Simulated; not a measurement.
# MgI2/MgI2 (1T bilayer): band edges against the vacuum level

Wanted: ionisation potential and electron affinity of MgI2/MgI2 (1T bilayer) from density functionals and G0W0.

Program: an electronic-structure code. Level of theory: density functionals and G0W0, plane waves, PAW, Coulomb interaction cut off across the vacuum. Results are calculated unless marked as measured.

**1. The starting structure**

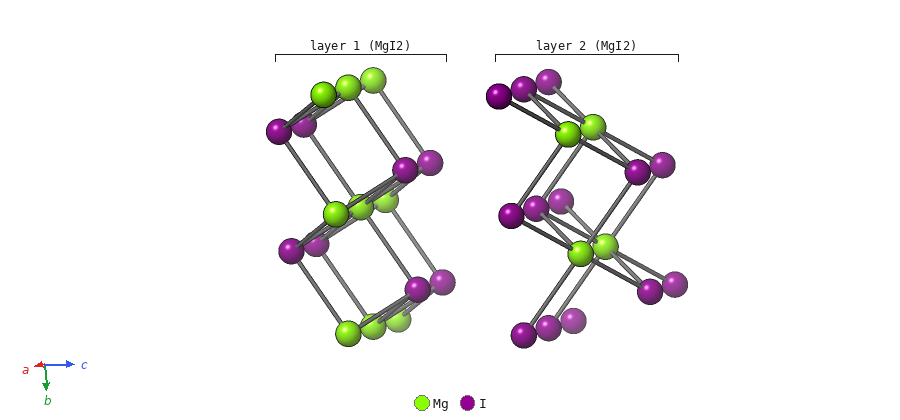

Start, viewed from the side, with the c axis across the page; magnesium green, iodine purple. 2×2×1 cells are drawn. Bonds to atoms that aren't drawn are left out. Some periodic images of atoms are drawn too.

The cell holds 6 atoms: 2 Mg and 4 I. Cell: a = 4.129 Å, b = 4.129 Å, c = 43.600 Å, α = 90.0°, β = 90.0°, γ = 120.0°. It derives from I2Mg1. Regions: layer 1 (MgI2), 3 atoms (1 Mg and 2 I); layer 2 (MgI2), 3 atoms (1 Mg and 2 I). Vacuum lies along c.

The structure was relaxed with PBE-D3(BJ). In the band run's own cell and settings the largest force is 0.10 eV/Å. The runs that relaxed it are not among those shown. Spin-orbit coupling is left out unless a step names it. The default PAW set here is soft_2. Its files were made with PBE. The Coulomb interaction is cut off across the vacuum.

**2. PBE, 6×6×1 mesh**

The cheap functional maps the bands first; the places of the edges decide which points the dearer methods must see.

This step: DFT, PBE, plane waves, PAW.

Contents of input.yaml:

```yaml
crystal:
  lattice:
    - [4.1287612914, 0.0, 0.0]
    - [-2.0643806457, 3.5756121646, 0.0]
    - [0.0, 0.0, 43.6]
  atoms:
    - { symbol: Mg, position: [0.0, 0.0, 0.4214988166] }
    - { symbol: I, position: [0.3333333333, 0.6666666667, 0.4599594424] }
    - { symbol: I, position: [0.6666666667, 0.3333333333, 0.382969113] }
    - { symbol: Mg, position: [0.6666666667, 0.3333333333, 0.5784963122] }
    - { symbol: I, position: [0.3333333333, 0.6666666667, 0.617030887] }
    - { symbol: I, position: [0.0, 0.0, 0.5400439297] }
  periodic: [true, true, false]
kpoints:
  mp_grid: { grid: [6, 6, 1] }
  band_path:
    path:
      - [0, 0, 0]
      - [0.5, 0, 0]
      - [0.3333333333333, 0.3333333333333, 0]
      - [0, 0, 0]
    npoints: 10
hamiltonian:
  xc: pbe
scf:
  occupations: { method: fermi_dirac, width: 0.02 }
  n_extra_bands: 6
output:
  eigenvalues: true
  forces: true
  stress: true
  write_density: true
  write_potential: true
  elf: true
  volumetric_format: npy
```

Started as:

```console
$ dft run input.yaml --threads 4 --pin off --max-ram 17510MiB --backend cpu --events-out ev --progress --plain --runs-dir out
```

Numbers of over 12 decimals in the logs are rounded to 6 here.

Output:

```text
scf.n_extra_bands = 6 over 44 filled bands (N_el = 88.0): the run solves 50 bands
Engine: dft, aarch64-unknown-linux-gnu
Pseudopotentials: kind: paw
Pseudopotential: Mg, paw, valence charge 10, recommended cutoff 420 eV (normal), Mg.paw
Pseudopotential: I, paw, valence charge 17, recommended cutoff 420 eV (normal), I.paw
Functional definition: PBE
  parameter kappa = 0.804
  parameter beta = 0.066725
  exchange = pbe_x(kappa = kappa, mu = beta*pi^2/3)
  correlation = pbe_c(beta = beta)
Crystal: 6 atoms, lattice volume = 643.660 Å³
Basis set: ecut = 420 eV, 12409 PW (Γ), exchange–correlation on 60×60×600 points (8 copies of the dense FFT grid, shifted against one another)
Bands: 50, of which v1, the nominal top of the filled ones, is band 44 counted from 1 (43 counted from 0)
Symmetry: 6 space group operations
Space group: P3m1 (ITA 156), of the structure as read, at distance tolerance 8.6e-5 Å
k-points: 7 of 36 (time reversal used)
Non-local potential: Mg, projectors of the file, l = 0: 3, l = 1: 2, l = 2: 1
Non-local potential: I, projectors of the file, l = 0: 2, l = 1: 2, l = 2: 2, l = 3: 2
PAW form: soft (Blöchl's): semilocal exchange-correlation on the pseudo side does not see the compensation charge
PAW one-centre angular grid: Mg, 110 points (default); XC on 64 Gauss nodes
PAW one-centre angular grid: I, 590 points (default); XC on 64 Gauss nodes
Initial density: superposition of atomic densities (neutral atoms: chi_scale 0, normalization atom), corrected by the library's trained network
Initial wavefunctions: pseudopotential atomic-orbital guess
Functional: x = pbe(κ = 0.804, μ = 0.219515), c = pbe(β = 0.066725)
SCF iter   1: F=—  HF=-33905.568714 eV  |F-HF|=—  |Δ(HF+E_count)|=         —  Δρ=5.10e-4  dr2=5.07e-3  ethr=1.77e-3  ⟨swp⟩=23.7  Hψ=2429  notcnv=0
preconditioner: auto → Resta (q_TF=auto, 1.958 Å⁻¹)  ε∞=1.8  [insulator: Δε(μ)=3.527 eV  Ē_g=9.455 eV  σ=0.020 eV  W_gap=1.00  n_scr=92 (ndim 8)  ℏωp=8.3 eV  f_vac=0.681  D(μ)=0.00/eV (n_scr^D=0)  ε∞_Penn≈1.8  vacuum switching on, ρ_ref=6.5e-3 e/Å³]
SCF iter   2: F=—  HF=-33905.565327 eV  |F-HF|=—  |Δ(HF+E_count)|=   3.39e-3  Δρ=2.86e-4  dr2=9.42e-4  ethr=5.76e-6  ⟨swp⟩=4.6  Hψ=945  notcnv=0  defer=10
SCF iter   3: F=—  HF=-33905.565510 eV  |F-HF|=—  |Δ(HF+E_count)|=   1.83e-4  Δρ=1.30e-4  dr2=2.29e-4  ethr=1.07e-6  ⟨swp⟩=3.0  Hψ=529  notcnv=0  defer=10
SCF iter   4: F=—  HF=-33905.565651 eV  |F-HF|=—  |Δ(HF+E_count)|=   1.41e-4  Δρ=4.69e-5  dr2=2.97e-5  ethr=2.60e-7  ⟨swp⟩=3.0  Hψ=490  notcnv=0  defer=10
SCF iter   5: F=—  HF=-33905.565622 eV  |F-HF|=—  |Δ(HF+E_count)|=   2.93e-5  Δρ=1.68e-5  dr2=1.76e-6  ethr=3.37e-8  ⟨swp⟩=2.7  Hψ=492  notcnv=0  defer=10
SCF iter   6: F=—  HF=-33905.565625 eV  |F-HF|=—  |Δ(HF+E_count)|=   3.75e-6  Δρ=4.81e-6  dr2=2.09e-7  ethr=2.00e-9  ⟨swp⟩=3.0  Hψ=655  notcnv=0  defer=10
SCF iter   7: F=-33905.565626 eV  HF=-33905.565626 eV  |F-HF|=1.52e-7  |Δ(HF+E_count)|=   1.92e-7  Δρ=1.85e-6  dr2=6.15e-8  ethr=1.14e-10  ⟨swp⟩=27.0  Hψ=3378  notcnv=0
SCF 1 converged in 7 iterations: F = -33905.565626 eV  dr2 = 6.15e-8
[...]
NSCF: frozen V_eff on 31 k-points
WARN: The input density's exchange-correlation potential varies sharply where the density is thin. Do not read a vacuum level from v_tot or v_xc, or from such a field of the output density. On a cell that repeats whose density bears no net charge and no dipole along the vacuum's axis use v_es (v_loc + v_h of the components); under efield.dipole_correction with no amplitude use v_es + v_field, which holds any external [...]
SCF converged after 7 iterations
Free energy (F): -33905.565626 eV
Harris-Foulkes:  -33905.565626 eV  (|F-HF|=1.52e-7)
Internal energy: -33905.565626 eV  (E = F + TS)
E sigma→0 (E₀):  -33905.565626 eV
Fermi energy:    -4.556999 eV
--- Per-component energies (eV) ---
  E_band       = -3232.811418
  E_kinetic    = 908.168330
  E_local      = -323194.894305  (includes V_loc(G=0)·N_el)
  E_nonlocal   = -171.205397
  E_hartree    = 160771.153922
  E_xc         = -570.587598
  E_vxc        = -589.711919  (∫ρ·V_xc dr)
  E_paw        = -19852.594312  (= ΣΔE_a)
  E_vpaw       = -1727.506923  (= ΣTr[D̂ρ^β])
  E_aug_tail   = -0.000062  (compensation charges beyond the density's cutoff)
  E_ewald      = 148204.393796
  E_smearing   = -0.000000  (= −TS)
  E_closure    = 0.000000  (closes the sum)
  Σ components = -33905.565626   (vs F -33905.565626, Δ=0.00e0)
--- Forces (eV/Å), atoms counted from 1 ---
  atom   1  Mg     0.00000000     0.00000000    -0.02658483
  atom   2  I      0.00000000     0.00000000    -0.00648231
  atom   3  I      0.00000000     0.00000000    -0.10239486
  atom   4  Mg    -0.00000000     0.00000000     0.02614076
  atom   5  I      0.00000000     0.00000000     0.10266124
  atom   6  I      0.00000000     0.00000000     0.00669009
  max |Σ_I F_I| component: 3.01e-5 eV/Å
--- 2D stress c σ (N/m, compression-positive) ---
        1.945638       0.000000       0.000000
        0.000000       1.945638       0.000000
        0.000000       0.000000       0.000000
  P = ½ c Tr σ = 1.9456 N/m
--- Band table (eV; the first three rows and the last of 7) ---
  k-point 0: bands = [... 40 lower, -6.3805, -6.3805, -6.3266, -6.3266, -2.3709, -1.8828 (-1.8828°), -1.4303 (-1.4303°), -1.3668 (-1.3668°), ... 2 higher]
  k-point 1: bands = [... 40 lower, -6.8930, -6.6036, -6.4892, -6.4054, -1.6279 (-1.6279°), -1.5064 (-1.5064°), -0.8404 (-0.8405°), -0.7249 (-0.7250°), ... 2 higher]
  k-point 2: bands = [... 40 lower, -7.0811, -6.8005, -6.7602, -6.6448, -2.3234, -2.2038, -0.9826, -0.7620, ... 2 higher]
  k-point 6: bands = [... 40 lower, -7.3516, -7.1721, -7.1646, -6.9946, -1.9716, -1.9145, -0.2631, 0.0122, ... 2 higher]
  ° read free of the cell's end (the report's vacuum.weakly_bound_levels)
```

It took 22 s on 4 threads of Arm Neoverse V1, shared host; peak memory 1.4 GiB.

The column dr2 measures how far the density is from self-consistency, as an energy; F and HF (Harris–Foulkes) agree once it is small.

This step gave:

- filled bands: 44
- gap: 3.545 eV
- valence top at: Γ
- conduction bottom at: M
- least direct gap: 3.956 eV
- cell height: 43.6 Å
- thickness between outer atoms: 10.21 Å
- ionisation potential (top face): 6.329 eV
- electron affinity (top face): 2.784 eV

The gap is indirect, with the least direct gap 0.41 eV higher.

The planar mean of the electrostatic potential energy oscillates, so the rows of the table below give means over windows of 1 Å about each position, cut where the curve ends. Its maxima inside the range that stand out by 2 % of the span (Å: eV): -4.1: -7.08, -2.8: -7.10, 0.0: -0.623, 2.8: -7.10, 4.1: -7.08. Its minima: -4.5: -7.90, -3.5: -11.0, -2.3: -7.93, 2.3: -7.93, 3.5: -11.0, 4.5: -7.89.

Planar mean of the electrostatic potential energy against height above the sheet's middle; means over each step:

| height above the sheet's middle (Å) | planar mean of the electrostatic potential energy (eV) |
| --- | --- |
| -12 | -0.00265 |
| -11 | -0.00264 |
| -10 | -0.00265 |
| -9 | -0.00330 |
| -8 | -0.0168 |
| -7 | -0.286 |
| -6 | -3.81 |
| -5 | -6.94 |
| -4 | -8.30 |
| -3 | -8.81 |
| -2 | -7.15 |
| -1 | -4.68 |
| 0 | -0.910 |
| 1 | -4.68 |
| 2 | -7.15 |
| 3 | -8.81 |
| 4 | -8.29 |
| 5 | -6.93 |
| 6 | -3.81 |
| 7 | -0.280 |
| 8 | -0.0115 |
| 9 | 0.00198 |
| 10 | 0.00262 |
| 11 | 0.00263 |
| 12 | 0.00263 |

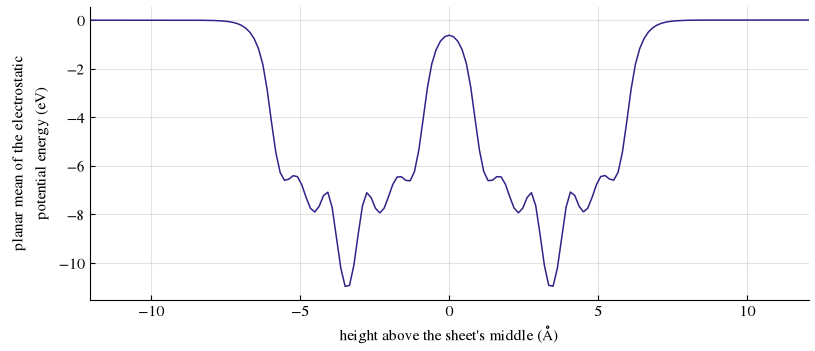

Planar mean of the electrostatic potential energy against height above the sheet's middle.

**3. HSE06, 3×3×1 mesh**

The screened hybrid is the usual rung above semilocal functionals: a quarter of exact exchange, cut off beyond a few ångström.

This step: DFT, HSE06, plane waves, PAW.

Edit input.yaml of step 2 so:

```diff
@@ -14,14 +14,10 @@
 kpoints:
-  mp_grid: { grid: [6, 6, 1] }
+  mp_grid: { grid: [3, 3, 1] }
   band_path:
-    path:
-      - [0, 0, 0]
-      - [0.5, 0, 0]
-      - [0.3333333333333, 0.3333333333333, 0]
-      - [0, 0, 0]
-    npoints: 10
+    path: [[0.0, 0.0, 0.0], [0.5, 0.0, 0.0], [0.3333333333, 0.3333333333, 0.0]]
+    npoints: 1
 hamiltonian:
-  xc: pbe
+  xc: hse06
 scf:
-  occupations: { method: fermi_dirac, width: 0.02 }
+  occupations: { method: fixed }
   n_extra_bands: 6
@@ -29,7 +25 @@
   eigenvalues: true
-  forces: true
-  stress: true
-  write_density: true
-  write_potential: true
-  elf: true
-  volumetric_format: npy
```

Output:

```text
[...]
davidson cushion auto → on  (no smearing: the cushion is to keep the highest requested band from converging to the state above it; pin scf.eigensolver.cushion to override)
Crystal: 6 atoms, lattice volume = 643.660 Å³
Basis set: ecut = 420 eV, 12409 PW (Γ)
Bands: 50, of which v1, the nominal top of the filled ones, is band 44 counted from 1 (43 counted from 0)
Symmetry: 6 space group operations
[...]
k-points: 3 of 9 (time reversal used)
[...]
SCF iter   1: F=—  HF=-33905.277181 eV  |F-HF|=—  |Δ(HF+E_count)|=         —  Δρ=5.16e-4  dr2=4.76e-3  ethr=1.77e-3  ⟨swp⟩=12.7  Hψ=690  notcnv=0
[...]
SCF iter   3: F=-33905.279600 eV  HF=-33905.280256 eV  |F-HF|=6.56e-4  |Δ(HF+E_count)|=   4.39e-4  Δρ=2.01e-4  dr2=1.15e-3  ethr=5.41e-6  ⟨swp⟩=5.3  Hψ=392  notcnv=0
SCF 1 stopped early in 3 iterations: F = -33905.279600 eV  dr2 = 1.15e-3
[...]
hybrid outer 2: dexx = +6.880e-7 eV, tail = 1.83e-7 eV, Δε = 5.49e-3 eV (about 4.38e-4 eV left of the loop's levels)
NSCF: frozen V_eff on 3 k-points
hybrid SCF converged: 2 outer / 11 inner (+3 warm-up), last move |dexx| = 6.88e-7 eV, tail = 1.83e-7 eV
Stability not checked: this state was not tested for a lower state beside it, because the functional holds exact exchange (a hybrid, or Hartree-Fock), whose exchange loop this test does not read (fock_operator; see scf.lower_state_search)
Free energy (F): -33925.135667 eV
Frozen-core exchange: fock
[...]
Internal energy: -33925.135667 eV  (E = F + TS)
E sigma→0 (E₀):  -33925.135667 eV
Fermi energy:    -6.979303 eV
[...]
--- Band table (eV) ---
  k-point 0: bands = [... 40 lower, -7.0383, -7.0383, -6.9793, -6.9793, -1.9793, -1.4892, -1.0817, -1.0089, ... 2 higher]
  k-point 1: bands = [... 40 lower, -7.7766, -7.4726, -7.4412, -7.3172, -1.9898, -1.8705, -0.6623, -0.4405, ... 2 higher]
  k-point 2: bands = [... 40 lower, -8.0654, -7.8748, -7.8632, -7.6835, -1.6321, -1.5648, 0.0895, 0.3808, ... 2 higher]
  the weakly bound empty levels are not read free of the cell's end (exact_exchange)
```

Elapsed: 2.1 min, on 4 threads; peak memory 5 GiB; 7.9 min of CPU time.

Numbers from this step:

```yaml
gap: 4.500 eV
valence_top_at: Γ
conduction_bottom_at: M
least_direct_gap: 4.972 eV
cell_height: 43.6 Å
thickness_between_outer_atoms: 10.21 Å
ionisation_potential_top_face: 6.983 eV
electron_affinity_top_face: 2.483 eV
exact_exchange_fraction: 0.25
```

The gap stands +0.96 eV against PBE.

**4. G0W0@PBE, 427 bands, 3×3×1 mesh**

Now the one-shot GW correction: screening in the RPA, then the self-energy of the levels asked for.

This step: G0W0 on PBE, plane waves, PAW.

Edit input.yaml of step 3 so:

```diff
@@ -15,11 +15,11 @@
   mp_grid: { grid: [3, 3, 1] }
-  band_path:
-    path: [[0.0, 0.0, 0.0], [0.5, 0.0, 0.0], [0.3333333333, 0.3333333333, 0.0]]
-    npoints: 1
 hamiltonian:
-  xc: hse06
+  xc: pbe
 scf:
   occupations: { method: fixed }
-  n_extra_bands: 6
-output:
-  eigenvalues: true
+gw:
+  n_empty_bands: 383
+  ecut_chi: 41
+  qp_bands: [v2, c2]
+  qp_kpoints: band_edges
+  screening: { model: contour_deformation }
```

Output:

```text
[...]
Crystal: 6 atoms, lattice volume = 643.660 Å³
Basis set: ecut = 420 eV, 12409 PW (Γ)
Bands: 53, of which v1, the nominal top of the filled ones, is band 44 counted from 1 (43 counted from 0)
Symmetry: 6 space group operations
[...]
k-points: 3 of 9 (time reversal used)
[...]
1    45     -2.3105    -6.4259    -3.2878   -10.5927  0.8075    -1.4209    -1.4316  root
     1    46     -2.1901    -6.3069    -3.3204   -10.5162  0.8068    -1.2900    -1.3012  root
     2    43     -7.1327   -16.9568     2.1541   -13.9760  0.7874    -7.9706    -7.9595  root
     2    44     -6.9625   -17.1378     2.1102   -14.2231  0.7890    -7.7773    -7.7669  root
     2    45     -1.9586    -6.7923    -3.2040   -10.8966  0.8072    -1.0469    -1.0582  root
     2    46     -1.9034    -7.0072    -3.2213   -11.1626  0.8060    -0.9569    -0.9693  root
[key lines of the parts left out:]
SCF converged after 8 iterations
Free energy (F): -33905.282277 eV
Fermi energy:    -6.294139 eV
```

It took 2.1 min on 4 threads; peak memory 4.2 GiB; 8.1 min of CPU time.

This step gave:

* bands summed: 427
* plane waves in the screening matrix: 381
* G0W0 gap on the mesh: 5.506 eV
* k of the valence top: 0, 0, 0
* k of the conduction bottom: 0, 0, 0
* starting gap on the mesh: 3.943 eV
* least direct G0W0 gap on the computed points: 5.506 eV

The gap on the mesh goes from 3.94 eV to 5.51 eV, a correction of +1.56 eV. Between the two edge states, bare exchange in place of the xc potential would open the gap by 6.93 eV, and correlation takes back 5.37 eV. The start differs from the 3.54 eV found before because this mesh misses an edge.

**5. G0W0@PBE, 993 bands, 3×3×1 mesh**

Another rung: the empty bands reach about as high as the screening cutoff, so the two stay in balance.

Edit input.yaml of step 4 so:

```diff
@@ -19,5 +19,6 @@
   occupations: { method: fixed }
+  convergence: { dr2_threshold: 1.0e-10 }
 gw:
-  n_empty_bands: 383
-  ecut_chi: 41
+  n_empty_bands: 949
+  ecut_chi: 75.0
   qp_bands: [v2, c2]
```

Output:

```text
[...]
Crystal: 6 atoms, lattice volume = 643.660 Å³
Basis set: ecut = 420 eV, 12409 PW (Γ)
Bands: 53, of which v1, the nominal top of the filled ones, is band 44 counted from 1 (43 counted from 0)
Symmetry: 6 space group operations
[...]
k-points: 3 of 9 (time reversal used)
[...]
1    45     -2.3106    -6.4259    -3.4771   -10.5927  0.8061    -1.6146    -1.6209  root
     1    46     -2.1901    -6.3068    -3.5081   -10.5162  0.8055    -1.4822    -1.4889  root
     2    43     -7.1329   -16.9568     1.8604   -13.9760  0.7822    -8.2743    -8.2532  root
     2    44     -6.9626   -17.1378     1.8057   -14.2231  0.7836    -8.0920    -8.0715  root
     2    45     -1.9587    -6.7923    -3.4126   -10.8967  0.8053    -1.2605    -1.2669  root
     2    46     -1.9035    -7.0071    -3.4365   -11.1626  0.8041    -1.1775    -1.1845  root
[key lines of the parts left out:]
SCF converged after 11 iterations
Free energy (F): -33905.282277 eV
Fermi energy:    -6.294253 eV
```

It took 12 min on 4 threads; peak memory 13 GiB.

Numbers from this step:

```yaml
bands_summed: 993
plane_waves_in_the_screening_matrix: 895
g0w0_gap_on_the_mesh: 5.698 eV
k_of_the_valence_top: 0, 0, 0
k_of_the_conduction_bottom: 0, 0, 0
starting_gap_on_the_mesh: 3.943 eV
least_direct_g0w0_gap_on_the_computed_points: 5.698 eV
```

Against the run with 3×3×1 mesh, 383 empty bands, screening to 41 eV, the gap moves by +0.19 eV.

**6. Edges on one scale**

Energies in eV below the vacuum level of the top face. Times are wall times on 4 threads of Arm Neoverse V1, shared host, good to a factor of about two.

| level | mesh | ionisation potential | electron affinity | difference | time |
| --- | --- | --- | --- | --- | --- |
| PBE | 6×6×1 | 6.33 | 2.78 | 3.54 | 22 s |
| HSE06 | 3×3×1 | 6.98 | 2.48 | 4.50 | 2.1 min |
| G0W0@PBE, 427 bands | 3×3×1 | 7.05 | 1.55 | 5.51 | 2.1 min |
| G0W0@PBE, 993 bands | 3×3×1 | 7.40 | 1.70 | 5.70 | 12 min |

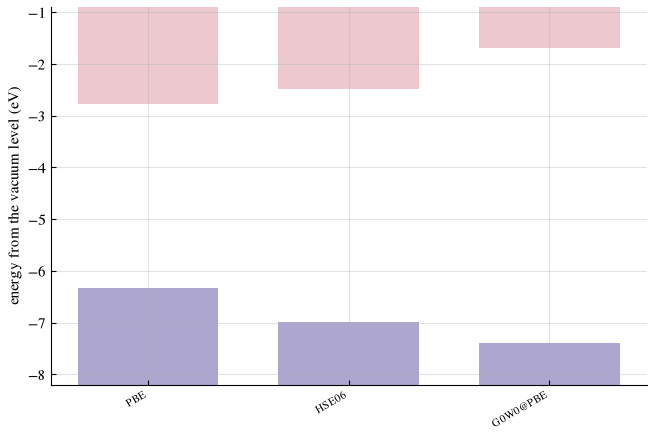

Valence (lower) and conduction (upper) bands against the vacuum level.

**7. Results**

```
PBE                                           : IP 6.33 eV, EA 2.78 eV
HSE06                                         : IP 6.98 eV, EA 2.48 eV
G0W0@PBE, 993 bands (short of the band limit) : IP 7.40 eV, EA 1.70 eV
estimated G0W0 limit                          : IP 7.65 eV, EA 1.81 eV
known limits                                  : not at the basis limit; coarse mesh for a sheet; no spin-orbit coupling
```

In words: From 427 to 993 bands the ionisation potential grows by +0.34 eV while the gap changes by +0.19 eV. A line in one over the bands estimates limits of 7.65 eV and 1.81 eV. The 3×3×1 mesh misses a band edge: over a band path and the mesh of a run apart the PBE gap is 3.54 eV, so the G0W0 gap over the zone may lie about 0.40 eV below its value on the mesh. Absolute G0W0 levels, the valence edge above all, usually converge more slowly with bands than the gap, and all values hold for this one mesh. The mesh in the plane is coarse for a sheet; gap and any exciton binding can still move on denser ones. The many-body steps are scalar-relativistic: spin-orbit coupling is not in them.

[Paths, hosts, dates, memory and timing lines, banners, echoed tables and standing remarks are left out of the program output.]

[Logs are printed without paths, hosts, clocks, repeated set-up lines and the standing remarks that a program may print on its own settings, such as how far it seeks lower states.]

[Runs of the session that timed out or met a known fault of the program may be left out.]

[Cells called generated may have been cut or substituted from an entry of the Crystallography Open Database or the Materials Project.]

[Hosts, paths, dates, database ids (printed as entryN), source tags and the programs' standing remarks are cut or masked in the printed files.]
